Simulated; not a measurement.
# CaTiO3 (model cell, started as cubic perovskite with Ti in the octahedra): following an unstable mode, part 2 of 3

Wanted: the energy along a soft mode of CaTiO3 (model cell, started as cubic perovskite with Ti in the octahedra) and the structure at the end.

DFT LDA, scalar-relativistic, plane waves, PAW; PAW set soft_1.

So far, highest frequency on the path or at a solved wavevector (cm⁻¹): step 2 (response at finite wavevector) 918. Also lowest frequency on the path (cm⁻¹): step 2 -221.

### Step 4. The mode frozen in, largest atomic shift 0.45 Å

The atoms are moved along the unstable eigenvector, the largest shift by 0.45 Å, with the cell fixed.

File input.yaml:

```yaml
crystal:
  lattice:
    - [0.0, -3.8043919271, -3.8043919271]
    - [0.0, -3.8043919271, 3.8043919271]
    - [-7.6087838542, -3.8043919271, 0.0]
  atoms:
    - { symbol: Ca, position: [0.75, 0.75, 0.5] }
    - { symbol: Ca, position: [0.25, 0.25, 0.5] }
    - { symbol: Ca, position: [0.5, 0.5, 0.0] }
    - { symbol: Ca, position: [0.0, 0.0, 0.0] }
    - { symbol: Ti, position: [0.375, 0.875, 0.25] }
    - { symbol: Ti, position: [0.875, 0.375, 0.25] }
    - { symbol: Ti, position: [0.125, 0.625, 0.75] }
    - { symbol: Ti, position: [0.625, 0.125, 0.75] }
    - { symbol: O, position: [0.5658578284, 0.5658578284, 0.25] }
    - { symbol: O, position: [0.1841421716, 0.1841421716, 0.25] }
    - { symbol: O, position: [0.4341421716, 0.4341421716, 0.75] }
    - { symbol: O, position: [0.8158578284, 0.8158578284, 0.75] }
    - { symbol: O, position: [0.6841421716, 0.0658578284, 0.25] }
    - { symbol: O, position: [0.0658578284, 0.6841421716, 0.25] }
    - { symbol: O, position: [0.3158578284, 0.9341421716, 0.75] }
    - { symbol: O, position: [0.9341421716, 0.3158578284, 0.75] }
    - { symbol: O, position: [0.25, 0.75, 0.5] }
    - { symbol: O, position: [0.75, 0.25, 0.5] }
    - { symbol: O, position: [0.0, 0.5, 0.0] }
    - { symbol: O, position: [0.5, 0.0, 0.0] }
kpoints:
  mp_grid: { grid: [6, 6, 6] }
hamiltonian:
  xc: lda
  pseudopotentials: { kind: paw, paw: { folder: soft_1 }, xc_functional: pbe }
scf:
  occupations: { method: gaussian, width: 0.02 }
output:
  forces: true
  stress: true
  eigenvalues: true
```

Run with:

```sh
$ dft run input.yaml --threads 4 --pin off --max-ram 16384MiB --backend cpu --events-out ev --progress --plain --runs-dir out
```

Numbers of over 12 decimals in the logs are rounded to 6 here.

Log:

```text
[...]
Crystal: 20 atoms, lattice volume = 220.250 Å³
Basis set: ecut = 420 eV, 4281 PW (Γ)
Bands: 100, of which v1, the nominal top of the filled ones, is band 80 counted from 1 (79 counted from 0)
Symmetry: 16 space group operations
[...]
k-points: 30 of 216
[...]
k-point 0: bands = [... 76 lower, 8.8440, 8.8559, 9.0189, 9.0189, 11.2627, 11.2627, 11.4588, 11.5948, ... 9 higher]
  k-point 1: bands = [... 76 lower, 8.8605, 8.8605, 8.9957, 8.9957, 11.4311, 11.4311, 11.4672, 11.5852, ... 9 higher]
  k-point 2: bands = [... 76 lower, 8.9576, 8.9576, 9.0873, 9.0873, 11.4906, 11.5593, 11.8372, 11.8372, ... 9 higher]
  k-point 29: bands = [... 76 lower, 8.2985, 8.5091, 8.8451, 8.9925, 11.5499, 11.9612, 12.8844, 12.9070, ... 9 higher]
[key lines of the parts left out:]
SCF converged after 9 iterations
Free energy (F): -23590.245267 eV
Fermi energy:    10.222183 eV
P = ⅓ Tr σ = -4.1376 GPa (-41.376 kbar)
```

Run time: 4.4 s. Hardware: 4 threads of AMD EPYC 9R45, shared host; peak memory 1.1 GiB; 17 s of CPU time.

This step gave:

```
pressure                         : -4.138 GPa
gap on the k-mesh                : 2.081 eV
energy from the undistorted cell : -48.41 meV/atom
```

The energy, extrapolated to zero smearing, is -48.41 meV/atom against the undistorted cell.

The run ends at a pressure of -4.14 GPa, with forces up to 0.064 eV/Å.

### Step 5. Energy along the mode, all amplitudes (two of the runs are shown above)

An imaginary frequency means negative curvature, so the energy should fall and then rise again as anharmonic terms take over.

This step gave:

```
depth at the lowest point sampled  : 48.41 meV/atom
largest atomic shift at that point : 0.45 Å
```

Energy from the parent against largest atomic shift:

| largest atomic shift (Å) | energy from the parent (meV/atom) |
| --- | --- |
| 0.000 | 0 |
| 0.040 | -0.867 |
| 0.080 | -3.42 |
| 0.140 | -10.0 |
| 0.220 | -22.4 |
| 0.320 | -38.8 |
| 0.450 | -48.4 |
| 0.600 | -16.4 |

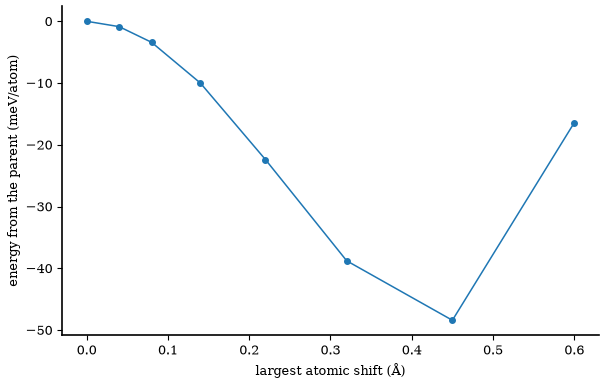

Energy from the parent against largest atomic shift.

Displacement at unit largest shift by atom:

| atom | x (Å) | y (Å) | z (Å) | size |
| --- | --- | --- | --- | --- |
| Ca1 | 0.00 | 0.00 | 0.00 | 0.00 |
| Ca2 | 0.00 | 0.00 | 0.00 | 0.00 |
| Ca3 | 0.00 | 0.00 | 0.00 | 0.00 |
| Ca4 | 0.00 | 0.00 | 0.00 | 0.00 |
| Ti5 | 0.00 | 0.00 | 0.00 | 0.00 |
| Ti6 | 0.00 | 0.00 | 0.00 | 0.00 |
| Ti7 | 0.00 | 0.00 | 0.00 | 0.00 |
| Ti8 | 0.00 | 0.00 | 0.00 | 0.00 |
| O9 | 0.00 | 1.00 | 0.00 | 1.00 |
| O10 | 0.00 | -1.00 | 0.00 | 1.00 |
| O11 | 0.00 | -1.00 | 0.00 | 1.00 |
| O12 | 0.00 | 1.00 | 0.00 | 1.00 |
| O13 | 0.00 | 0.00 | -1.00 | 1.00 |
| O14 | 0.00 | 0.00 | 1.00 | 1.00 |
| O15 | 0.00 | 0.00 | 1.00 | 1.00 |
| O16 | 0.00 | 0.00 | -1.00 | 1.00 |
| O17 | 0.00 | 0.00 | 0.00 | 0.00 |
| O18 | 0.00 | 0.00 | 0.00 | 0.00 |
| O19 | 0.00 | 0.00 | 0.00 | 0.00 |
| O20 | 0.00 | 0.00 | 0.00 | 0.00 |

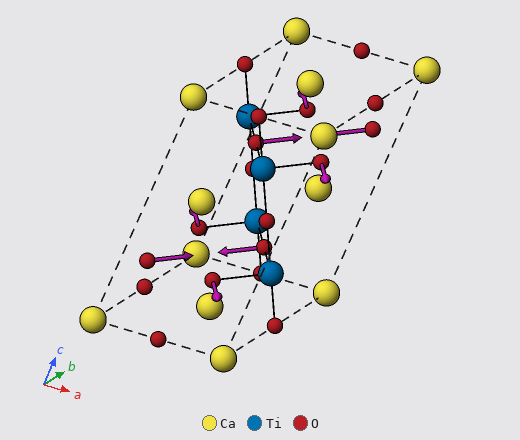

Displacement at unit largest shift as arrows, the longest 1 Å. Some periodic images of atoms are drawn too.

The lowest of the steps tried is at 0.45 Å, 48.4 meV/atom below the parent; the bottom of the well need not coincide with a step.

### Step 6. Relaxation from the frozen mode

Starting from the lowest point found, all atoms and the cell are let go, so that strain and other modes of the same symmetry can join in.

input.yaml, as its differences from that of step 4:

```diff
@@ -32,3 +32,3 @@
 scf:
-  occupations: { method: gaussian, width: 0.02 }
+  occupations: { method: fixed }
 output:
@@ -37 +37,6 @@
   eigenvalues: true
+relax:
+  adjacent_minimum: "off"
+  f_tol: 0.002
+  max_steps: 120
+  cell: { stress_tol: 0.03 }
```

Log:

```text
[...]
Crystal: 20 atoms, lattice volume = 220.250 Å³
Basis set: ecut = 420 eV, 4281 PW (Γ)
Bands: 100, of which v1, the nominal top of the filled ones, is band 80 counted from 1 (79 counted from 0)
Symmetry: 16 space group operations
[...]
k-points: 30 of 216
[...]
SCF iter   1: F=—  HF=-23592.597131 eV  |F-HF|=—  |Δ(HF+E_count)|=         —  Δρ=6.04e-2  dr2=8.03e0  ethr=3.10e-3  ⟨swp⟩=5.0  Hψ=9729  notcnv=0  defer=474
[...]
SCF iter  11: F=-23590.245267 eV  HF=-23590.245267 eV  |F-HF|=5.49e-10  |Δ(HF+E_count)|=   7.50e-8  Δρ=7.69e-7  dr2=1.80e-9  ethr=6.25e-11  ⟨swp⟩=2.2  Hψ=9549  notcnv=0
SCF 1 converged in 11 iterations: F = -23590.245267 eV  dr2 = 1.80e-9
[...]
relax step   1: F+E_penalty+E_count = -23590.24526688 eV  Δ(F+E_penalty+E_count) = +0.000e0 eV  max|allowed force component| = 6.157e-2 eV/Å  Δτ_max = 0.0000 Å  P = -4.138 GPa  Ω = 220.250 Å³  (11 SCF iters, dr2 threshold 1.00e-7 eV, accepted)
Crystal: 20 atoms, lattice volume = 215.708 Å³
Basis set: ecut = 420 eV, 4185 PW (Γ)
[...]
iter 1 solved again at ethr=1.07e-5 eV; its pass at ethr=3.10e-3 eV (dr2=1.72e-2 eV) is discarded
[...]
SCF iter   6: F=-23590.391582 eV  HF=-23590.391582 eV  |F-HF|=1.98e-7  |Δ(HF+E_count)|=   4.02e-6  Δρ=2.76e-5  dr2=1.34e-6  ethr=1.25e-9  ⟨swp⟩=14.0  Hψ=17912  notcnv=0
SCF 2 converged in 6 iterations: F = -23590.391582 eV  dr2 = 1.34e-6
relax step   2: F+E_penalty+E_count = -23590.39158151 eV  Δ(F+E_penalty+E_count) = -1.463e-1 eV  max|allowed force component| = 4.658e-2 eV/Å  Δτ_max = 0.0164 Å  P = -0.482 GPa  Ω = 215.708 Å³  energy of the carried Pulay correction = +1.512e-2 eV  (6 SCF iters, dr2 threshold 2.00e-6 eV, accepted)
Crystal: 20 atoms, lattice volume = 214.367 Å³
Basis set: ecut = 420 eV, 4153 PW (Γ)
[...]
SCF iter   7: F=-23590.428416 eV  HF=-23590.428417 eV  |F-HF|=1.43e-7  |Δ(HF+E_count)|=   6.79e-7  Δρ=9.56e-6  dr2=1.97e-7  ethr=1.25e-9  ⟨swp⟩=15.1  Hψ=16573  notcnv=0
SCF 3 converged in 7 iterations: F = -23590.428416 eV  dr2 = 1.97e-7
relax step   3: F+E_penalty+E_count = -23590.42841638 eV  Δ(F+E_penalty+E_count) = -3.683e-2 eV  max|allowed force component| = 1.831e-2 eV/Å  Δτ_max = 0.0101 Å  P = +0.357 GPa  Ω = 214.367 Å³  energy of the carried Pulay correction = +1.964e-2 eV  (7 SCF iters, dr2 threshold 2.00e-6 eV, accepted)
[...]
relax step   4: F+E_penalty+E_count = -23590.42830184 eV  Δ(F+E_penalty+E_count) = +1.145e-4 eV  max|allowed force component| = 4.710e-3 eV/Å  Δτ_max = 0.0020 Å  P = +0.025 GPa  Ω = 214.700 Å³  energy of the carried Pulay correction = +1.851e-2 eV  (4 SCF iters, dr2 threshold 1.44e-6 eV, accepted)
[...]
relax step   5: F+E_penalty+E_count = -23590.42821775 eV  Δ(F+E_penalty+E_count) = +8.409e-5 eV  max|allowed force component| = 4.538e-3 eV/Å  Δτ_max = 0.0018 Å  P = +0.032 GPa  Ω = 214.727 Å³  energy of the carried Pulay correction = +1.842e-2 eV  (7 SCF iters, dr2 threshold 4.97e-9 eV, accepted)
[...]
relax step   6: F+E_penalty+E_count = -23590.42817668 eV  Δ(F+E_penalty+E_count) = +4.106e-5 eV  max|allowed force component| = 1.061e-4 eV/Å  Δτ_max = 0.0008 Å  P = -0.001 GPa  Ω = 214.744 Å³  energy of the carried Pulay correction = +1.837e-2 eV  (6 SCF iters, dr2 threshold 3.03e-9 eV, accepted)
[...]
relax step   7: F+E_penalty+E_count = -23590.41441642 eV  Δ(F+E_penalty+E_count) = +1.376e-2 eV  max|allowed force component| = 1.229e-4 eV/Å  Δτ_max = 0.0000 Å  P = -0.116 GPa  Ω = 214.744 Å³  stress off target by 1.75e-1 GPa  SCF on the basis re-selected at this cell (its energy is not comparable with the rows above)  (7 SCF iters)
[...]
relax step   8: F+E_penalty+E_count = -23590.41504799 eV  Δ(F+E_penalty+E_count) = -6.316e-4 eV  max|allowed force component| = 2.492e-4 eV/Å  Δτ_max = 0.0010 Å  P = +0.007 GPa  Ω = 214.590 Å³  energy of the carried Pulay correction = +5.156e-4 eV  (5 SCF iters, dr2 threshold 7.70e-8 eV, accepted)
[...]
SCF iter   5: F=-23590.414492 eV  HF=-23590.414492 eV  |F-HF|=1.82e-11  |Δ(HF+E_count)|=  5.46e-11  Δρ=1.58e-7  dr2=3.75e-11  ethr=1.00e-12  ⟨swp⟩=15.1  Hψ=17194  notcnv=0
SCF 9 converged in 5 iterations: F = -23590.414492 eV  dr2 = 3.75e-11
relax step   9: F+E_penalty+E_count = -23590.41449215 eV  Δ(F+E_penalty+E_count) = +5.558e-4 eV  max|allowed force component| = 2.509e-4 eV/Å  Δτ_max = 0.0000 Å  P = +0.005 GPa  Ω = 214.590 Å³  stress off target by 4.85e-3 GPa  SCF on the basis re-selected at this cell (its energy is not comparable with the rows above)  (5 SCF iters)
[...]
SCF converged after 5 iterations
Free energy (F): -23590.414492 eV
[...]
Internal energy: -23590.414492 eV  (E = F + TS)
E sigma→0 (E₀):  -23590.414492 eV
Fermi energy:    9.499272 eV
[...]
--- Forces (eV/Å), atoms counted from 1 ---
  atom   1  Ca     0.00000000    -0.00000000    -0.00000000
  atom   2  Ca    -0.00000000     0.00000000     0.00000000
  atom   3  Ca     0.00000000    -0.00000000     0.00000000
  atom   4  Ca     0.00000000     0.00000000     0.00000000
  atom   5  Ti     0.00025094     0.00000000     0.00000000
  atom   6  Ti     0.00025094    -0.00000000    -0.00000000
  atom   7  Ti    -0.00025094     0.00000000     0.00000000
  atom   8  Ti    -0.00025094    -0.00000000    -0.00000000
  atom   9  O     -0.00006585    -0.00008724     0.00000000
  atom  10  O     -0.00006585     0.00008724    -0.00000000
  atom  11  O      0.00006585     0.00008724    -0.00000000
  atom  12  O      0.00006585    -0.00008724     0.00000000
  atom  13  O     -0.00006585    -0.00000000     0.00008724
  atom  14  O     -0.00006585     0.00000000    -0.00008724
  atom  15  O      0.00006585     0.00000000    -0.00008724
  atom  16  O      0.00006585    -0.00000000     0.00008724
  atom  17  O     -0.00000000    -0.00000000    -0.00000000
  atom  18  O      0.00000000     0.00000000     0.00000000
  atom  19  O     -0.00000000     0.00000000     0.00000000
  atom  20  O      0.00000000    -0.00000000     0.00000000
  max |Σ_I F_I| component: 3.79e-19 eV/Å
--- Stress (GPa, compression-positive) ---
        0.004855      -0.000000       0.000000
       -0.000000       0.004452      -0.000000
        0.000000      -0.000000       0.004452
  P = ⅓ Tr σ = 0.0046 GPa (0.046 kbar)
--- Band table (eV; the first three rows and the last of 30) ---
  k-point 0: bands = [... 76 lower, 9.2988, 9.2988, 9.4459, 9.4459, 11.6508, 11.6508, 11.9408, 12.0613, ... 16 higher]
  k-point 1: bands = [... 76 lower, 9.3044, 9.3044, 9.4288, 9.4288, 11.8089, 11.8089, 11.9484, 12.0527, ... 16 higher]
  k-point 2: bands = [... 76 lower, 9.3931, 9.3931, 9.4070, 9.4070, 11.9692, 12.0299, 12.1918, 12.1918, ... 16 higher]
  k-point 29: bands = [... 76 lower, 8.6637, 8.8796, 9.1066, 9.2664, 11.9570, 12.3380, 13.2436, 13.4216, ... 16 higher]
--- Relaxed structure (7 steps of the walk, 7 accepted, 2 SCFs on fresh bases) ---
  F+E_penalty+E_count = -23590.41449215 eV   max|allowed force component| = 2.509e-4 eV/Å   (the final SCF, on the basis selected at the relaxed cell)
  cell:  # Å, volume = 214.5899 Å³
    - [0, -3.732589, -3.732589]
    - [0, -3.732589, 3.732589]
    - [-7.701209, -3.732589, 0]
  atoms:
    - { symbol: Ca, position: [0.75, 0.75, 0.5] }
    - { symbol: Ca, position: [0.25, 0.25, 0.5] }
    - { symbol: Ca, position: [0.5, 0.5, 0] }
    - { symbol: Ca, position: [0, 0, 0] }
    - { symbol: Ti, position: [0.374801, 0.874801, 0.250398] }
    - { symbol: Ti, position: [0.874801, 0.374801, 0.250398] }
    - { symbol: Ti, position: [0.125199, 0.625199, 0.749602] }
    - { symbol: Ti, position: [0.625199, 0.125199, 0.749602] }
    - { symbol: O, position: [0.562420, 0.562420, 0.250464] }
    - { symbol: O, position: [0.187116, 0.187116, 0.250464] }
    - { symbol: O, position: [0.437580, 0.437580, 0.749536] }
    - { symbol: O, position: [0.812884, 0.812884, 0.749536] }
    - { symbol: O, position: [0.687116, 0.062420, 0.250464] }
    - { symbol: O, position: [0.062420, 0.687116, 0.250464] }
    - { symbol: O, position: [0.312884, 0.937580, 0.749536] }
    - { symbol: O, position: [0.937580, 0.312884, 0.749536] }
    - { symbol: O, position: [0.250000, 0.750000, 0.5] }
    - { symbol: O, position: [0.750000, 0.250000, 0.5] }
    - { symbol: O, position: [0.0, 0.5, 0] }
    - { symbol: O, position: [0.5, 0.0, 0] }
```

Run time: 44 s. Hardware: 4 threads; peak memory 1.2 GiB.

The steps of the relaxation:

| step | energy less that of the first step (eV) | largest force component (eV/Å) | pressure (GPa) | volume (Å³) |
| --- | --- | --- | --- | --- |
| 1 | 0.0000 | 0.0616 | -4.14 | 220.25 |
| 2 | -0.1463 | 0.0466 | -0.48 | 215.71 |
| 3 | -0.1831 | 0.0183 | 0.36 | 214.37 |
| 4 | -0.1830 | 0.0047 | 0.02 | 214.70 |
| 5 | -0.1830 | 0.0045 | 0.03 | 214.73 |
| 6 | -0.1829 | 0.0001 | 0.00 | 214.74 |
| 7* | -0.1691 | 0.0001 | -0.12 | 214.74 |
| 8 | -0.1698 | 0.0002 | 0.01 | 214.59 |
| 9* | -0.1692 | 0.0003 | 0.00 | 214.59 |

Relaxation steps marked * repeat the geometry before them on a plane-wave basis chosen anew for their cell, so energy and pressure can jump there.

Forces are held to the 16 operations that the run works with; a distortion that breaks them can't arise in this run.

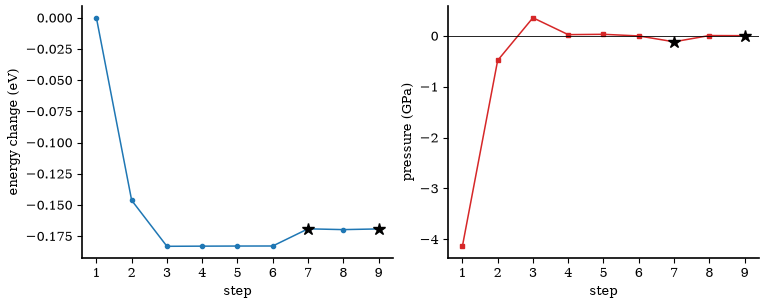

Energy and pressure along the relaxation. Stars mark steps on a basis chosen anew.

| conventional cell, symmetrised | before | after | change |
| --- | --- | --- | --- |
| a (Å) | 5.380 | 5.279 | -1.9 % |
| b (Å) | 5.380 | 5.279 | -1.9 % |
| c (Å) | 15.218 | 15.402 | +1.2 % |
| volume (Å³/atom) | 11.01 | 10.73 | -2.6 % |

The atoms that moved most (Å, as changes of fractional coordinates times the final cell):

| atom | dx | dy | dz | length |
| --- | --- | --- | --- | --- |
| O14 | -0.004 | 0.000 | 0.024 | 0.024 |
| O15 | 0.004 | 0.000 | 0.024 | 0.024 |
| O13 | -0.004 | 0.000 | -0.024 | 0.024 |
| O16 | 0.004 | 0.000 | -0.024 | 0.024 |
| O10 | -0.004 | -0.024 | 0.000 | 0.024 |
| O12 | 0.004 | 0.024 | 0.000 | 0.024 |
| O11 | 0.004 | -0.024 | 0.000 | 0.024 |
| O9 | -0.004 | 0.024 | 0.000 | 0.024 |

This step gave:

| Item | Value |
| --- | --- |
| pressure | 0.004586 GPa |
| gap on the k-mesh | 2.152 eV |
| volume per atom | 10.73 Å³ |

The distorted start has space group I4/mcm; the relaxation ends in I4/mcm.

### Step 7. The new phase in its own primitive cell

The relaxed structure is symmetrised, reduced to its primitive cell and relaxed tightly, as its phonons need.

File input.yaml:

```yaml
crystal:
  lattice:
    - [-2.6393388558, 2.6393388558, 7.7012085713]
    - [2.6393388558, -2.6393388558, 7.7012085713]
    - [2.6393388558, 2.6393388558, -7.7012085713]
  atoms:
    - { symbol: Ca, position: [0.75, 0.25, 0.5] }
    - { symbol: Ca, position: [0.25, 0.75, 0.5] }
    - { symbol: Ca, position: [0.0, 0.5, 0.5] }
    - { symbol: Ca, position: [0.5, 0.0, 0.5] }
    - { symbol: Ti, position: [0.6251988978, 0.6251988978, 0.0] }
    - { symbol: Ti, position: [0.1251988978, 0.1251988978, 0.0] }
    - { symbol: Ti, position: [0.8748011022, 0.8748011022, 0.0] }
    - { symbol: Ti, position: [0.3748011022, 0.3748011022, 0.0] }
    - { symbol: O, position: [0.3128839264, 0.8128839264, 0.8753037352] }
    - { symbol: O, position: [0.9375801912, 0.4375801912, 0.1246962648] }
    - { symbol: O, position: [0.6871160736, 0.1871160736, 0.1246962648] }
    - { symbol: O, position: [0.0624198088, 0.5624198088, 0.8753037352] }
    - { symbol: O, position: [0.8128839264, 0.9375801912, 0.5] }
    - { symbol: O, position: [0.4375801912, 0.3128839264, 0.5] }
    - { symbol: O, position: [0.1871160736, 0.0624198088, 0.5] }
    - { symbol: O, position: [0.5624198088, 0.6871160736, 0.5] }
    - { symbol: O, position: [0.75, 0.75, 0.0] }
    - { symbol: O, position: [0.25, 0.25, 0.0] }
    - { symbol: O, position: [0.0, 0.0, 0.0] }
    - { symbol: O, position: [0.5, 0.5, 0.0] }
kpoints:
  mp_grid: { grid: [8, 8, 8] }
hamiltonian:
  xc: lda
  pseudopotentials: { kind: paw, paw: { folder: soft_1 }, xc_functional: pbe }
scf:
  occupations: { method: fixed }
output:
  forces: true
  stress: true
  eigenvalues: true
relax:
  adjacent_minimum: "off"
  f_tol: 0.001
  max_steps: 60
  cell: { stress_tol: 0.01 }
```

Log:

```text
[...]
- { symbol: O, position: [0.8128839264, 0.937580, 0.5] }
    - { symbol: O, position: [0.4375801912, 0.3128839264, 0.5] }
    - { symbol: O, position: [0.187116, 0.062420, 0.5] }
    - { symbol: O, position: [0.5624198088, 0.687116, 0.5] }
    - { symbol: O, position: [0.750000, 0.750000, 0.0] }
    - { symbol: O, position: [0.250000, 0.250000, 0.0] }
    - { symbol: O, position: [0.0, 0.0, 0.0] }
    - { symbol: O, position: [0.500000, 0.500000, 0.0] }
[key lines of the parts left out:]
SCF converged after 6 iterations
Free energy (F): -23590.414489 eV
Fermi energy:    9.499262 eV
P = ⅓ Tr σ = 0.0042 GPa (0.042 kbar)
```

It took 16 s on 4 threads; peak memory 1.4 GiB.

Little changed from the start: no atom moved by 0.005 Å and no cell edge by 0.1 %.

This step gave:

| Property | Result |
| --- | --- |
| pressure | 0.004191 GPa |
| direct gap on mesh | 2.205 eV |

The largest force component left is 0.25 meV/Å and the pressure is 0.004 GPa, within the tolerances set. The cell now holds 10.73 Å³/atom.

[end of part 2 of 3]

[Logs are printed without paths, hosts, clocks, repeated set-up lines and the standing remarks that a program may print on its own settings, such as how far it seeks lower states.]

[Hosts, paths, dates, database ids (printed as entryN), source tags and the programs' standing remarks are cut or masked in the printed files.]
